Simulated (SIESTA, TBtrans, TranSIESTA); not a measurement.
# Green-function transport: 9 atomic layers of InP(001), P-terminated, between Au(100) leads (relaxed at zero bias, lead layers held), part 3 of 5

Wanted: T(E) and the current-voltage curve of 9 atomic layers of InP(001), P-terminated, between Au(100) leads (relaxed at zero bias, lead layers held). The current runs along the third cell vector; the first and last atoms are layers of the leads.

SIESTA 5.4.2, TranSIESTA 5.4.2 and TBtrans 5.4.2; PBE, numerical atomic orbitals (SZP), PseudoDojo norm-conserving files converted to PSML; Green functions with half-infinite leads (the session's first sound run).

So far, transmission at the Fermi level: step 5 (transmission at zero bias) 0.0447. Also open channels of the lead: step 5 1.87.

## Step 6: The open system under bias, case first run, bias 0.2 V

This step: PBE, numerical atomic orbitals (SZP), PseudoDojo norm-conserving files converted to PSML; open system by non-equilibrium Green functions (TranSIESTA 5.4.2).

The lower lead's level is set to +0.1 eV and the upper one's to -0.1 eV. The run starts from the density of the voltage before, since a large jump in bias often fails to converge.

DEV.fdf reads:

```
SystemLabel DEV
NumberOfAtoms 35
NumberOfSpecies 3
%block ChemicalSpeciesLabel
  1 79 Au
  2 15 P
  3 49 In
%endblock ChemicalSpeciesLabel
LatticeConstant 1.0 Ang
%block LatticeVectors
  4.170000 0.000000 0.000000
  0.000000 4.170000 0.000000
  0.000000 0.000000 39.847819
%endblock LatticeVectors
AtomicCoordinatesFormat Ang
%block AtomicCoordinatesAndAtomicSpecies
  0.000000 0.000000 1.042500 1
  2.085000 2.085000 1.042500 1
  2.085000 0.000000 3.127500 1
  0.000000 2.085000 3.127500 1
  0.000000 0.000000 5.212500 1
  2.085000 2.085000 5.212500 1
  2.085000 0.000000 7.297500 1
  0.000000 2.085000 7.297500 1
  0.000000 -0.000000 9.315571 1
  2.085000 2.085000 9.299763 1
  2.085000 -0.000000 11.235035 1
  0.000000 2.085000 11.558880 1
  -0.000000 -0.000000 12.898629 2
  2.085000 0.000000 14.442735 3
  2.085000 2.085000 15.919687 2
  -0.000000 2.085000 17.402731 3
  -0.000000 -0.000000 18.881493 2
  2.085000 -0.000000 20.360207 3
  2.085000 2.085000 21.843383 2
  0.000000 2.085000 23.320929 3
  -0.000000 0.000000 24.866059 2
  2.085000 0.000000 26.207426 1
  -0.000000 2.085000 26.533407 1
  0.000000 0.000000 28.465724 1
  2.085000 2.085000 28.480376 1
  2.085000 0.000000 30.509265 1
  -0.000000 2.085000 30.506531 1
  0.000000 0.000000 32.550319 1
  2.085000 2.085000 32.550319 1
  2.085000 0.000000 34.635319 1
  0.000000 2.085000 34.635319 1
  0.000000 0.000000 36.720319 1
  2.085000 2.085000 36.720319 1
  2.085000 0.000000 38.805319 1
  0.000000 2.085000 38.805319 1
%endblock AtomicCoordinatesAndAtomicSpecies
XC.Functional GGA
XC.Authors PBE
PAO.BasisSize SZP
PAO.EnergyShift 0.01 Ry
PAO.SplitNorm 0.15
Mesh.Cutoff 300 Ry
ElectronicTemperature 300 K
Spin non-polarized
MaxSCFIterations 120
SCF.MustConverge true
SCF.DM.Tolerance 0.002
SCF.H.Tolerance 0.03 eV
TS.SCF.DM.Tolerance 0.0001
TS.SCF.H.Tolerance 3.675e-04 Ry
SCF.Mixer.Method Pulay
SCF.Mixer.Weight 0.05
SCF.Mixer.History 4
WriteMullikenPop 1
%block kgrid.MonkhorstPack
  6 0 0 0.0
  0 6 0 0.0
  0 0 2 0.0
%endblock kgrid.MonkhorstPack
%block TS.Elecs
  Left
  Right
%endblock TS.Elecs
%block TS.Elec.Left
  HS ELEC.TSHS
  DM-init bulk
  chemical-potential Left
  semi-inf-direction -A3
  electrode-position 1
  bulk true
  Eta 0.0001 eV
  Out-of-core true
  tbt.Out-of-core false
%endblock TS.Elec.Left
%block TS.Elec.Right
  HS ELEC.TSHS
  DM-init bulk
  chemical-potential Right
  semi-inf-direction +A3
  electrode-position end -1
  bulk true
  Eta 0.0001 eV
  Out-of-core true
  tbt.Out-of-core false
%endblock TS.Elec.Right
%block TS.ChemPots
  Left
  Right
%endblock TS.ChemPots
%block TS.ChemPot.Left
  mu V/2
  contour.eq
    begin
      C-Left
      T-Left
    end
%endblock TS.ChemPot.Left
%block TS.Contour.C-Left
  part circle
  from -130.0 eV + V/2 to -10 kT + V/2
  points 40
  method g-legendre
%endblock TS.Contour.C-Left
%block TS.Contour.T-Left
  part tail
  from prev to inf
  points 10
  method g-fermi
%endblock TS.Contour.T-Left
%block TS.ChemPot.Right
  mu -V/2
  contour.eq
    begin
      C-Right
      T-Right
    end
%endblock TS.ChemPot.Right
%block TS.Contour.C-Right
  part circle
  from -130.0 eV - V/2 to -10 kT - V/2
  points 40
  method g-legendre
%endblock TS.Contour.C-Right
%block TS.Contour.T-Right
  part tail
  from prev to inf
  points 10
  method g-fermi
%endblock TS.Contour.T-Right
TS.Elecs.Neglect.Principal true
TS.Contours.Eq.Pole 2.5 eV
%block TS.Contours.nEq
  neq
%endblock TS.Contours.nEq
%block TS.Contour.nEq.neq
  part line
  from -|V|/2 - 5 kT to |V|/2 + 5 kT
  delta 0.02 eV
  method mid-rule
%endblock TS.Contour.nEq.neq
Diag.ParallelOverK true
SaveElectrostaticPotential true
DM.UseSaveDM true
SolutionMethod transiesta
TS.Voltage 0.2 eV
TS.SCF.dQ.Converge false
TS.Contours.nEq.Eta 0.005 eV
```

The run is started by

```sh
OMP_NUM_THREADS=1 mpirun -n 4 siesta DEV.fdf > main.scf0.2.out
```

Log:

```text
[set-up: chosen lines alone; mixer, timer, moment and ruler lines and repeats of a warning are left out throughout]
                           *  WELCOME TO SIESTA  *
reinit: Reading from file DEV.fdf
reinit: System Label: DEV
Semicore shell(s) with  8 electrons included in the valence for Au
Semicore shell(s) with 10 electrons included in the valence for In
# WARNING: This information might be incomplete!
siesta: System type = bulk
initatomlists: Number of atoms, orbitals, and projectors:     35   439   812
redata: Spin configuration                          = none
redata: Mesh Cutoff                                 =   300.0000 Ry
redata: Max. number of SCF Iter                     =      120
Total number of electrons:   571.000000
siesta: k-grid: Number of k-points = 46
Electrode: Left has very few k-points in the semi-infinite direction, at least 20 is recommended.
ts: Voltage                                         =    0.2000 Volts
ts: Electronic temperature                          =  300.000000 K
ts: Solution method                                 =    BTD
ts:           >> Electrodes <<
ts: >> Left
ts:   Semi-infinite direction for electrode         = negative wrt. E3
ts:   Chemical shift                                =    0.100000 eV
ts:   Electronic temperature                        =  300.000000 K
ts:   Bulk H, S in electrode region                 =    T
ts: >> Right
ts:   Semi-infinite direction for electrode         = positive wrt. E3
ts:   Chemical shift                                =   -0.100000 eV
ts:   Electronic temperature                        =  300.000000 K
ts:   Bulk H, S in electrode region                 =    T
ts:            >> Residual contour <<
ts:    Number of poles                              =   16
ts:    Number of poles                              =   16
ts:          >> Equilibrium contour <<
ts:         >> non-Equilibrium contour <<
 Left principal cell is perfect!
 Right principal cell is perfect!
Attempting to read DM, EDM from TSDE file... Succeeded...
                     *  WELCOME TO TRANSIESTA  *
InitMesh: MESH = 48 x 48 x 432 = 995328
InitMesh: Mesh cutoff (required, used) =   300.000   324.833 Ry
[...]
transiesta: Charge distribution, target =    571.00000
Total charge                  [Q]  :    571.04193
Device                        [D]  :    265.60497
Left                          [E1] :   150.56378
Left                 / device [C1] :     1.44134
Right                         [E2] :   150.56378
Right                / device [C2] :     1.43184
Other                         [O]  :      1.43622
Excess charge                [dQ]  :  4.19316E-02
ts-q:         D        E1        C1        E2        C2         dQ
ts-q:   265.588   150.564     1.450   150.564     1.423  0.241E-01
[...]
iscf     Eharris(eV)        E_KS(eV)     FreeEng(eV)     dDmax    Ef(eV) dHmax(eV)
ts-scf:    1  -132464.670477  -132466.391628  -132466.391628  0.031562 -2.296895  6.353015
ts-q:   265.830   150.564     1.396   150.564     1.480  0.269E+00
ts-scf:    2  -132430.354650  -132457.212125  -132457.212125  0.065375 -2.296895 25.192016
ts-q:   265.512   150.564     1.437   150.564     1.431 -0.556E-01
ts-scf:    3  -132466.609197  -132466.921820  -132466.921820  0.054384 -2.296895  2.370194
ts-q:   265.585   150.564     1.440   150.564     1.432  0.213E-01
ts-scf:    4  -132467.471811  -132467.195681  -132467.195681  0.007252 -2.296895  0.992180
ts-q:   265.606   150.564     1.442   150.564     1.431  0.427E-01
ts-scf:    5  -132467.330354  -132467.270207  -132467.270207  0.005755 -2.296895  0.090402
ts-q:   265.606   150.564     1.442   150.564     1.432  0.427E-01
ts-scf:    6  -132467.269938  -132467.270061  -132467.270061  0.000389 -2.296895  0.031168
ts-q:   265.605   150.564     1.442   150.564     1.432  0.422E-01
ts-scf:    7  -132467.267911  -132467.268990  -132467.268990  0.000112 -2.296895  0.012582
ts-q:   265.605   150.564     1.441   150.564     1.432  0.421E-01
ts-scf:    8  -132467.268888  -132467.268937  -132467.268937  0.000156 -2.296895  0.006815
ts-q:   265.605   150.564     1.441   150.564     1.432  0.420E-01
ts-scf:    9  -132467.268561  -132467.268747  -132467.268747  0.000119 -2.296895  0.004179
ts-q:   265.605   150.564     1.441   150.564     1.432  0.420E-01
ts-scf:   10  -132467.268359  -132467.268555  -132467.268555  0.000062 -2.296895  0.003080
SCF Convergence by DM+H criterion
max |DM_out - DM_in|         :     0.0000623880
max |H_out - H_in|      (eV) :     0.0030795977
     Q(TS) - Q(dev)          :     0.0420011975
SCF cycle converged after 10 iterations
[...]
siesta: E_KS(eV) =          -112977.3674
[...]
Max    1.200793    constrained
[...]
Max    1.200793    constrained
[...]
transiesta: Charge distribution, target =    571.00000
Total charge                  [Q]  :    571.04200
Device                        [D]  :    265.60509
Left                          [E1] :   150.56378
Left                 / device [C1] :     1.44137
Right                         [E2] :   150.56378
Right                / device [C2] :     1.43176
Other                         [O]  :      1.43622
Excess charge                [dQ]  :  4.20012E-02
[...]
siesta: Final energy (eV):
siesta:  Band Struct. =  -17729.103795
siesta:       Kinetic =   34817.180722
siesta:       Hartree =  221192.986405
siesta:         Edftu =       0.000000
siesta:       Eso     =       0.000000
siesta:    Ext. field =       0.000000
siesta:         Exch. =  -19624.689099
siesta:         Corr. =   -1233.506610
siesta:     Bulk bias =       0.000000
siesta:   Exch.-corr. =  -20858.195709
siesta:  Ion-electron = -480174.315004
siesta:       Ion-ion =  132044.976221
siesta:       Ekinion =       0.000000
siesta: D3 dispersion =       0.000000
siesta:         Total = -112977.367365
ts:         E-dN  =      -3.822619
ts:     Band Stru =   -7460.901503
ts:       Kinetic =   16413.599153
ts:      Ion-elec = -481260.634626
ts:         Total = -132467.268555
siesta:         Fermi =      -2.296895
[...]
WARNING: BASIS_ENTHALPY and BASIS_HARRIS_ENTHALPY files are deprecated. They will be removed in future releases.
[...]
Job completed
Job completed
```

Wall time 5.4 min (4 MPI ranks of Intel Xeon Platinum 8259CL at 2.50GHz (Skylake/Cascade Lake), shared host); peak memory 1.2 GiB.

Electrostatic, planar mean. Potential energy less that at 0 V, bias 0.2 V against z:

```csv
z (Å),"potential energy less that at 0 V, bias 0.2 V (eV)"
0,0.1
2,0.100
4,0.100
6,0.100
8,0.0994
10,0.100
12,0.0970
14,0.0824
16,0.0552
18,0.0123
20,-0.0184
22,-0.0559
24,-0.0847
26,-0.0982
28,-0.101
30,-0.100
32,-0.100
34,-0.101
36,-0.101
38,-0.100
```

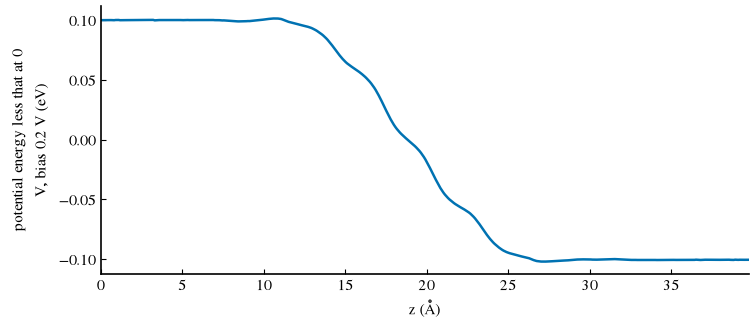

Potential energy less that at 0 V, bias 0.2 V, plotted against z.

The open region is not held to a fixed charge; it ends 0.042 electron over neutrality, which can shift levels. Between means over 1.5 Å inside either lead (below z = 11.6 and above 28.5 Å) the potential energy changes by 100 % of the bias.

## Step 7: Transmission and current under bias, case first run, bias 0.2 V

This step: PBE, numerical atomic orbitals (SZP), PseudoDojo norm-conserving files converted to PSML; open system by non-equilibrium Green functions (TBtrans 5.4.2).

The transmission is formed anew from the Hamiltonian under bias, and the current is its integral weighted by the difference of the leads' Fermi functions.

TBT.fdf reads:

```
TS.Voltage 0.2 eV
%block TBT.k
  12 0 0 0.0
  0 12 0 0.0
  0 0 1 0.0
%endblock TBT.k
%block TBT.Contour.line
  from -1.02 eV to 1.02 eV
  delta 0.04 eV
  method mid-rule
%endblock TBT.Contour.line
TBT.T.Bulk true
TBT.DOS.Gf true
TBT.T.Eig 0
TBT.Elecs.Eta 0.0001 eV
%include DEV.fdf
```

The run is started by

```sh
OMP_NUM_THREADS=1 mpirun -n 4 tbtrans TBT.fdf > main.tbt0.2.out
```

Log:

```text
[set-up: chosen lines alone; mixer, timer, moment and ruler lines and repeats of a warning are left out throughout]
                           *  WELCOME TO TBtrans  *
reinit: Reading from file TBT.fdf
reinit: System Label: DEV
tbt: Number of transport k-points = 74
tbt: Electronic temperature (reference)             =  300.0000 K
tbt: Voltage                                        =    0.2000 Volts
tbt:           >> Electrodes <<
tbt: >> Left
tbt:   Chemical shift                               =    0.100000 eV
tbt:   Electronic temperature                       =  300.000000 K
tbt:   Electrode self-energy imaginary Eta          =  0.1000E-03 eV
tbt: >> Right
tbt:   Chemical shift                               =   -0.100000 eV
tbt:   Electronic temperature                       =  300.000000 K
tbt:   Electrode self-energy imaginary Eta          =  0.1000E-03 eV
ts:              >> TBtrans contour <<
 Left principal cell is perfect!
 Right principal cell is perfect!
Region (19): [A]-device
  [ 9 -- 27 ]
  [ 1 -- 8 ]
  [ 9 -- 14 ]
  [ 28 -- 35 ]
  [ 21 -- 27 ]
Region (4): [TRI] device region
tbt: [memory] sum of electrode and sparse: 6.458 MB
tbt: Estimated file size of DEV.TBT.nc: 6.372 MB
[...]
Currents (ensure entire Fermi function window):
Left -> Right, V [V] / I [A]: 0.200000     V / 0.320563E-06 A
Left -> Right, V [V] / P [W]: 0.200000     V / -.312809E-07 W
```

The job ended after 3.4 min (4 MPI ranks; peak memory 0.21 GiB).

This step gave:

| Property | Result |
| --- | --- |
| transmission at the Fermi level | 0.03888 |
| current | 6.41e-7 A, both spins |

One spin; bias 0.2 V. Table of transmission by energy, zero at the mean Fermi level:

```csv
energy (eV),transmission
-1.000,0.0793
-0.960,0.0979
-0.840,0.0405
-0.680,0.0455
-0.520,0.0503
-0.400,0.0595
-0.360,0.0662
-0.240,0.0438
-0.080,0.0410
0.000,0.0389
0.080,0.0456
0.240,0.0503
0.400,0.0611
0.520,0.0734
0.680,0.103
0.840,0.126
1.000,0.146
```

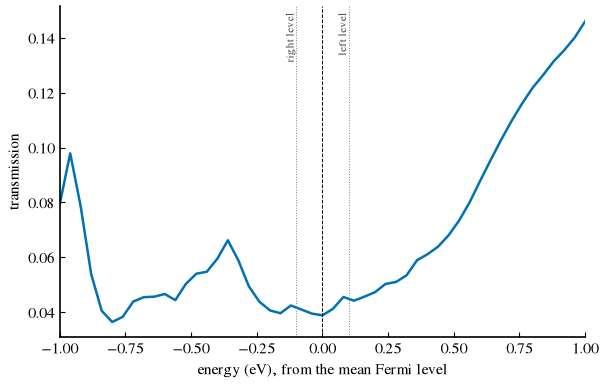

Transmission, plotted against energy.

The current is 0.641 μA for both spins, so I/V is 0.0414 G0. TBtrans prints one spin, half of that. By hand: Landauer's sum over the window from -0.1 to 0.1 eV: T at five even points is 0.0417, 0.0399, 0.0389, 0.0423, 0.0449, Simpson's rule gives a mean of 0.0411, and I ≈ 77.48 µS × 0.0411 × 0.2 V = 0.637 μA, with sharp Fermi edges.

## Step 8: Self-consistent junction under bias, case first run, bias 0.4 V

This step: PBE, numerical atomic orbitals (SZP), PseudoDojo norm-conserving files converted to PSML; open system by non-equilibrium Green functions (TranSIESTA 5.4.2).

The bias moves on to 0.4 V from the last converged density.

Changes to DEV.fdf since step 6:

```diff
@@ -160,3 +160,3 @@
 SolutionMethod transiesta
-TS.Voltage 0.2 eV
+TS.Voltage 0.4 eV
 TS.SCF.dQ.Converge false
```

The run is started by

```sh
OMP_NUM_THREADS=1 mpirun -n 4 siesta DEV.fdf > main.scf0.4.out
```

Log:

```text
[...]
initatomlists: Number of atoms, orbitals, and projectors:     35   439   812
siesta: k-grid: Number of k-points = 46
ts: Voltage                                         =    0.4000 Volts
Attempting to read DM, EDM from TSDE file... Succeeded...
InitMesh: MESH = 48 x 48 x 432 = 995328
[...]
iscf     Eharris(eV)        E_KS(eV)     FreeEng(eV)     dDmax    Ef(eV) dHmax(eV)
[...]
ts-scf:    8  -132467.262633  -132467.263098  -132467.263098  0.002212 -2.296895  0.006607
ts-q:   265.605   150.564     1.441   150.564     1.432  0.421E-01
[...]
ts-scf:   10  -132467.262415  -132467.262751  -132467.262751  0.000109 -2.296895  0.003485
ts-q:   265.605   150.564     1.441   150.564     1.432  0.421E-01
ts-scf:   11  -132467.263096  -132467.262924  -132467.262924  0.000040 -2.296895  0.002101
[...]
SCF Convergence by DM+H criterion
max |DM_out - DM_in|         :     0.0000397596
max |H_out - H_in|      (eV) :     0.0021012995
     Q(TS) - Q(dev)          :     0.0421241834
SCF cycle converged after 11 iterations
Total charge                  [Q]  :    571.04212
Excess charge                [dQ]  :  4.21242E-02
siesta:         Total = -112977.361734
siesta:         Fermi =      -2.296895
Job completed
```

Elapsed: 6.6 min, on 4 MPI ranks; peak memory 1.2 GiB.

Electrostatic, planar mean. Potential energy less that at 0 V, bias 0.4 V against z:

```csv
z (Å),"potential energy less that at 0 V, bias 0.4 V (eV)"
0,0.200
2,0.200
4,0.200
6,0.200
8,0.199
10,0.199
12,0.194
14,0.165
16,0.110
18,0.0277
20,-0.0343
22,-0.109
24,-0.167
26,-0.193
28,-0.199
30,-0.198
32,-0.198
34,-0.200
36,-0.200
38,-0.201
```

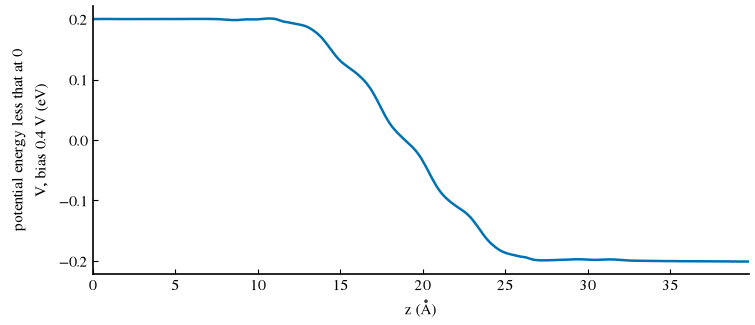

Potential energy less that at 0 V, bias 0.4 V against z.

The open region is not held to a fixed charge; it ends 0.042 electron over neutrality, which can shift levels. Between means over 1.5 Å inside either lead (below z = 11.6 and above 28.5 Å) the potential energy changes by 99.2 % of the bias.

## Step 9: Transmission and current under bias, case first run, bias 0.4 V

This step: PBE, numerical atomic orbitals (SZP), PseudoDojo norm-conserving files converted to PSML; open system by non-equilibrium Green functions (TBtrans 5.4.2).

Changes to TBT.fdf since step 7:

```diff
@@ -1,2 +1,2 @@
-TS.Voltage 0.2 eV
+TS.Voltage 0.4 eV
 %block TBT.k
```

The run is started by

```sh
OMP_NUM_THREADS=1 mpirun -n 4 tbtrans TBT.fdf > main.tbt0.4.out
```

Log:

```text
[set-up: chosen lines alone; mixer, timer, moment and ruler lines and repeats of a warning are left out throughout]
                           *  WELCOME TO TBtrans  *
reinit: Reading from file TBT.fdf
reinit: System Label: DEV
tbt: Number of transport k-points = 74
tbt: Electronic temperature (reference)             =  300.0000 K
tbt: Voltage                                        =    0.4000 Volts
tbt:           >> Electrodes <<
tbt: >> Left
tbt:   Chemical shift                               =    0.200000 eV
tbt:   Electronic temperature                       =  300.000000 K
[...]
tbt:   Electronic temperature                       =  300.000000 K
tbt:   Electrode self-energy imaginary Eta          =  0.1000E-03 eV
ts:              >> TBtrans contour <<
 Left principal cell is perfect!
 Right principal cell is perfect!
Region (19): [A]-device
  [ 9 -- 27 ]
  [ 1 -- 8 ]
  [ 9 -- 14 ]
  [ 28 -- 35 ]
  [ 21 -- 27 ]
Region (4): [TRI] device region
tbt: [memory] sum of electrode and sparse: 6.458 MB
tbt: Estimated file size of DEV.TBT.nc: 6.372 MB
[...]
Currents (ensure entire Fermi function window):
Left -> Right, V [V] / I [A]: 0.400000     V / 0.676383E-06 A
Left -> Right, V [V] / P [W]: 0.400000     V / -.134676E-06 W
```

Elapsed: 3.6 min, on 4 MPI ranks; peak memory 0.21 GiB.

One spin; bias 0.4 V. The transmission by energy, zero at the mean Fermi level:

```csv
energy (eV),transmission
-1.000,0.0647
-0.880,0.0819
-0.800,0.0583
-0.600,0.0433
-0.400,0.0480
-0.280,0.0608
-0.200,0.0493
0.000,0.0411
0.200,0.0478
0.400,0.0603
0.600,0.0888
0.800,0.117
1.000,0.145
```

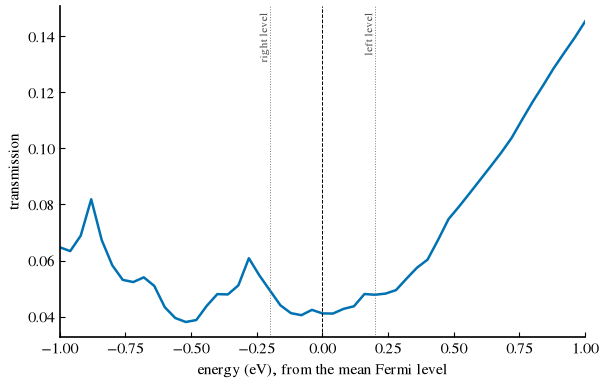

Transmission against energy.

The current is 1.35 μA for both spins, so I/V is 0.0436 G0. TBtrans prints one spin, half of that.

(Part 3 of 5 ends here.)

[Logs are printed without paths, hosts, clocks, repeated set-up lines and the standing remarks that a program may print on its own settings, such as how far it seeks lower states.]

[Hosts, paths, dates, database ids (printed as entryN), source tags and the programs' standing remarks are cut or masked in the printed files.]

[The hand estimate by Mott's formula is printed only where it lies within 25 % of the full integral.]
